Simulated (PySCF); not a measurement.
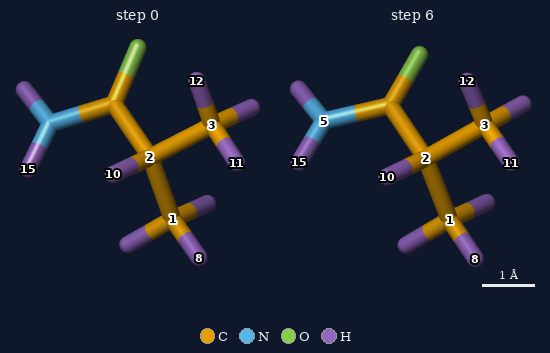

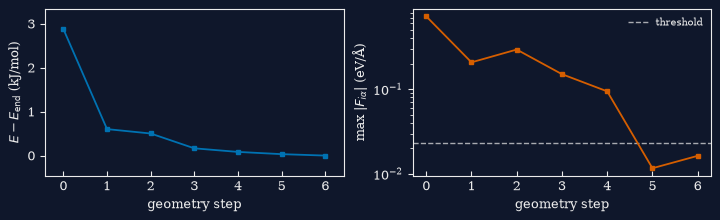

First and last geometry of a relaxation of C₄H₉NO, with the history of the run. Style: stick. Shown at a tilt.

The start comes from MMFF94s.

Theory: PBE0-D3(BJ)/def2-SVP geometry optimisation, gas phase in PySCF. 

Q: Read the history and describe the run.

A: It converged. The atom that moves furthest after the best rigid fit is an H atom (0.27 Å). Largest moves by element: H 0.27 Å, O 0.26 Å, N 0.10 Å, C 0.06 Å. Near-neighbour distances that change, for instance: C–O 1.225 → 1.214 Å, C–H 1.097 → 1.105 Å, C–C 1.526 → 1.520 Å. After 6 geometry steps the energy has fallen by 2.88 kJ/mol. The largest force component goes from 0.72 to 0.016 eV/Å. The run took of the order of 30 core-seconds on a shared host.

```csv
step,"E − E(0), kJ/mol","largest force component, eV/Å"
0,0.00,0.7248
1,-2.28,0.2076
2,-2.38,0.2940
3,-2.71,0.1505
4,-2.80,0.0944
5,-2.85,0.0117
6,-2.88,0.0164
```
